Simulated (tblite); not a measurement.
# C3H4Se (SMILES [SeH]C1C=C1) at GFN2-xTB

Aim: the electronic atomisation energy of C3H4Se at GFN2-xTB, from 4 runs. The job is set up through a Python script.

The calculation is run with tblite 0.8.0.

15 further runs of the same task are left out: 15 set aside as unsound or not needed.

## 1. The structure to begin with

C3H4Se has 8 atoms, charge 0, and is taken as a singlet. SMILES: `[SeH]C1C=C1`. The shape comes from GFN2-xTB, which is rough for such elements, and wasn't checked as a minimum. This is one conformer, not always the lowest.

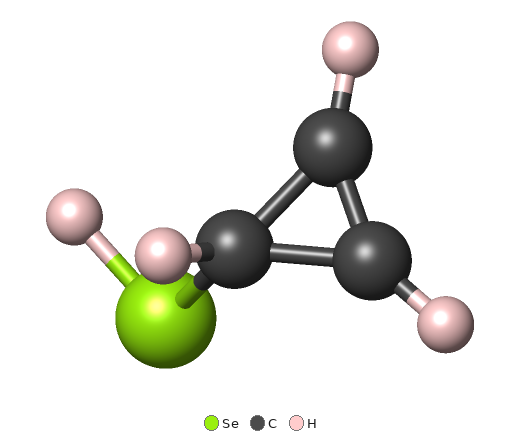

Viewed from a chosen angle; selenium green, carbon dark grey, hydrogen pink.

## 2. Energy and forces at GFN2-xTB

The input, input.xyz:

```xyz
8

Se    -1.458130     0.740720    -1.195780
C     -0.269950     0.258720     0.314490
C      1.043090    -0.399540     0.070720
C      0.103310    -1.161820     0.549430
H     -0.776380     1.984830    -1.476310
H     -0.425650     0.943050     1.142910
H      2.032150    -0.259440    -0.288400
H     -0.248440    -2.106530     0.882950
```

The input, xtb_job.py:

```python
import json
import numpy as np
from tblite.interface import Calculator
from tblite.interface import symbols_to_numbers

symbols = list(map(str, np.loadtxt("input.xyz", skiprows=2, usecols=0, dtype=str, ndmin=1)))
numbers = np.array(symbols_to_numbers(symbols))
positions = np.loadtxt("input.xyz", skiprows=2, usecols=(1, 2, 3), ndmin=2) / 0.529177210903

calc = Calculator("GFN2-xTB", numbers, positions, charge=0, uhf=0)
calc.set("verbosity", 0)
calc.set("accuracy", 0.1)
calc.add("spin-polarization", 1.0)
wfn = calc.singlepoint()

print(f"total energy: {wfn.get('energy') * 627.5095:.8f} kcal/mol")
eps = np.atleast_2d(wfn.get("orbital-energies")) * 27.211386
occ = np.atleast_2d(wfn.get("orbital-occupations"))
filled = occ.sum(axis=0) if eps.shape[0] == 1 else occ[0]
homo = np.nonzero(filled > 0.5)[0].max()
print("  MO   occupation   energy/eV")
for i in range(max(0, homo - 4), min(eps.shape[1], homo + 5)):
    print(f"{i + 1:4d} {filled[i]:10.4f} {eps[0, i]:12.4f}")
mu = wfn.get("dipole") * 2.541746
print(f"dipole: {np.linalg.norm(mu):.4f} D, components " + " ".join(f"{c:.4f}" for c in mu))
q = wfn.get("charges")
g = wfn.get("gradient")
print("atom     charge      dE/dx        dE/dy        dE/dz   (Eh/bohr)")
for i, s in enumerate(symbols):
    print(f"{s:<2}{i + 1:<3} {q[i]:9.4f} {g[i, 0]:12.7f} {g[i, 1]:12.7f} {g[i, 2]:12.7f}")
print(f"gradient norm {np.linalg.norm(g):.6f} Eh/bohr")
out = {k: np.asarray(wfn.get(k)).tolist() for k in ("energy", "gradient", "charges", "dipole", "orbital-energies", "orbital-occupations")}
out.update(symbols=symbols, positions=(positions * 0.529177210903).tolist())
json.dump(out, open("results.json", "w"))
```

Started as:

```sh
$ python xtb_job.py
```

Log:

```text
total energy: -7229.13112786 kcal/mol
  MO   occupation   energy/eV
   7     1.0000     -12.8751
   8     1.0000     -12.7441
   9     1.0000     -11.9026
  10     1.0000     -11.1198
  11     1.0000     -10.0472
  12     0.0000      -6.5949
  13     0.0000      -5.9382
  14     0.0000      -3.9301
  15     0.0000      -2.1156
dipole: 2.9886 D, components 2.4404 -0.5205 1.6449
atom     charge      dE/dx        dE/dy        dE/dz   (Eh/bohr)
Se1     -0.3185   -0.0001149   -0.0001837   -0.0000021
C 2      0.0262   -0.0000051   -0.0000310   -0.0000509
C 3     -0.0226    0.0001738    0.0001742   -0.0000155
C 4     -0.0187    0.0000182   -0.0000417    0.0001952
H 5      0.1468    0.0000909    0.0001209    0.0000404
H 6      0.0416   -0.0000248    0.0000488   -0.0000075
H 7      0.0728   -0.0000835   -0.0001069   -0.0000267
H 8      0.0724   -0.0000547    0.0000193   -0.0001328
gradient norm 0.000468 Eh/bohr
```

Wall time 0.31 s (1 thread of Intel Xeon at 2.50GHz (Skylake/Cascade Lake), shared host); peak memory 0.067 GiB.

## 3. The C atom: the energy at GFN2-xTB

The input, calc.py:

```python
import json
import numpy as np
from tblite.interface import Calculator

symbols = ["C"]
numbers = np.array([6])
positions = np.array([  # bohr
    [0.000000, 0.000000, 0.000000],
])

calculator = Calculator("GFN2-xTB", numbers, positions, charge=0, uhf=2)
calculator.set("verbosity", 0)
calculator.set("accuracy", 0.1)
calculator.add("spin-polarization", 1.0)
result = calculator.singlepoint()

print(f"total energy: {result.get('energy') * 27.211386:.8f} eV")
eps = np.atleast_2d(result.get("orbital-energies")) * 27.211386
occ = np.atleast_2d(result.get("orbital-occupations"))
filled = occ.sum(axis=0) if eps.shape[0] == 1 else occ[0]
homo = np.nonzero(filled > 0.5)[0].max()
print("  MO   occupation   energy/eV")
for i in range(max(0, homo - 4), min(eps.shape[1], homo + 5)):
    print(f"{i + 1:4d} {filled[i]:10.4f} {eps[0, i]:12.4f}")
mu = result.get("dipole") * 2.541746
print(f"Dipole moment: {np.linalg.norm(mu):.4f} D, components " + " ".join(f"{c:.4f}" for c in mu))
q = result.get("charges")
print("Charges:", " ".join(f"{s}{i + 1}={c:+.4f}" for i, (s, c) in enumerate(zip(symbols, q))))
out = {k: np.asarray(result.get(k)).tolist() for k in ("energy", "gradient", "charges", "dipole", "orbital-energies", "orbital-occupations")}
out.update(symbols=symbols, positions=(positions * 0.529177210903).tolist())
json.dump(out, open("results.json", "w"))
```

Run the same way, it converges to -1.83865 Eh (log not shown).

## 4. The H atom: a single-point energy at GFN2-xTB

The input, calc.py:

```python
"""GFN2-xTB single point"""
import json
import numpy as np
from tblite.interface import Calculator

symbols = ["H"]
numbers = np.array([1])
positions = np.array([
    [0.000000, 0.000000, 0.000000],
]) / 0.5291772  # angstrom to bohr

calc = Calculator("GFN2-xTB", numbers, positions, charge=0, uhf=1)
calc.set("verbosity", 0)
calc.set("accuracy", 0.1)
calc.add("spin-polarization", 1.0)
sp = calc.singlepoint()

print(f"Total energy: {sp.get('energy') * 27.211386:.8f} eV")
eps = np.atleast_2d(sp.get("orbital-energies")) * 27.211386
occ = np.atleast_2d(sp.get("orbital-occupations"))
filled = occ.sum(axis=0) if eps.shape[0] == 1 else occ[0]
homo = np.nonzero(filled > 0.5)[0].max()
print("  MO   occupation   energy/eV")
for i in range(max(0, homo - 4), min(eps.shape[1], homo + 5)):
    print(f"{i + 1:4d} {filled[i]:10.4f} {eps[0, i]:12.4f}")
mu = sp.get("dipole") * 2.541746
print(f"Dipole moment: {np.linalg.norm(mu):.4f} D, components " + " ".join(f"{c:.4f}" for c in mu))
q = sp.get("charges")
print("Charges:", " ".join(f"{s}{i + 1}={c:+.4f}" for i, (s, c) in enumerate(zip(symbols, q))))
out = {k: np.asarray(sp.get(k)).tolist() for k in ("energy", "gradient", "charges", "dipole", "orbital-energies", "orbital-occupations")}
out.update(symbols=symbols, positions=(positions * 0.529177210903).tolist())
json.dump(out, open("results.json", "w"))
```

Run the same way, it converges to -0.42930 Eh (log not shown).

## 5. The Se atom: the energy at GFN2-xTB

The input, script.py:

```python
import json
import numpy as np
from tblite.interface import Calculator
from tblite.interface import symbols_to_numbers

geometry = """
Se     0.000000     0.000000     0.000000
"""
lines = [l.split() for l in geometry.strip().splitlines()]
symbols = [l[0] for l in lines]
numbers = np.array(symbols_to_numbers(symbols))
positions = np.array([l[1:4] for l in lines], float) / 0.529177210903

calculator = Calculator("GFN2-xTB", numbers, positions, charge=0, uhf=2)
calculator.set("accuracy", 0.1)
calculator.add("spin-polarization", 1.0)
res = calculator.singlepoint()

print(f"E(total): {res.get('energy') * 2625.4996:.8f} kJ/mol")
eps = np.atleast_2d(res.get("orbital-energies")) * 27.211386
occ = np.atleast_2d(res.get("orbital-occupations"))
filled = occ.sum(axis=0) if eps.shape[0] == 1 else occ[0]
homo = np.nonzero(filled > 0.5)[0].max()
print(f"HOMO {eps[0, homo]:.4f} eV")
if homo + 1 < eps.shape[1]:
    print(f"LUMO {eps[0, homo + 1]:.4f} eV, gap {eps[0, homo + 1] - eps[0, homo]:.4f} eV")
mu = res.get("dipole") * 2.541746
print(f"Dipole moment: {np.linalg.norm(mu):.4f} D, components " + " ".join(f"{c:.4f}" for c in mu))
q = res.get("charges")
print("Charges:", " ".join(f"{s}{i + 1}={c:+.4f}" for i, (s, c) in enumerate(zip(symbols, q))))
out = {k: np.asarray(res.get(k)).tolist() for k in ("energy", "gradient", "charges", "dipole", "orbital-energies", "orbital-occupations")}
out.update(symbols=symbols, positions=(positions * 0.529177210903).tolist())
json.dump(out, open("results.json", "w"))
```

Run the same way, it converges to -3.14587 Eh (log not shown).

## 6. What came out

At GFN2-xTB:

| quantity | value |
| --- | --- |
| molecule: total energy | -11.52035 Eh |
| molecule: dipole moment | 2.99 D |
| molecule: HOMO energy | -10.05 eV |
| molecule: LUMO energy | -6.59 eV |
| molecule: HOMO–LUMO gap | 3.45 eV |
| molecule: largest force on an atom | 0.013 eV/Å |
| C atom: total energy | -1.83865 Eh |
| C atom: dipole moment | 0.00 D |
| C atom: HOMO energy (as the program lists it) | -14.11 eV |
| C atom: largest force on an atom | 0.000 eV/Å |
| H atom: total energy | -0.42930 Eh |
| H atom: dipole moment | 0.00 D |
| H atom: HOMO energy (as the program lists it) | -12.66 eV |
| H atom: largest force on an atom | 0.000 eV/Å |
| Se atom: total energy | -3.14587 Eh |
| Se atom: dipole moment | 0.00 D |
| Se atom: HOMO energy (as the program lists it) | -11.65 eV |
| Se atom: LUMO energy (as the program lists it) | -0.76 eV |
| Se atom: largest force on an atom | 0.000 eV/Å |
| electronic atomisation energy | 31.058 eV |

Taking the molecule apart into free atoms costs 31.06 eV (716 kcal/mol), before zero-point energy and without spin-orbit coupling. Tight-binding and semi-empirical models aren't fitted to free atoms, so this value can be far from the true one.
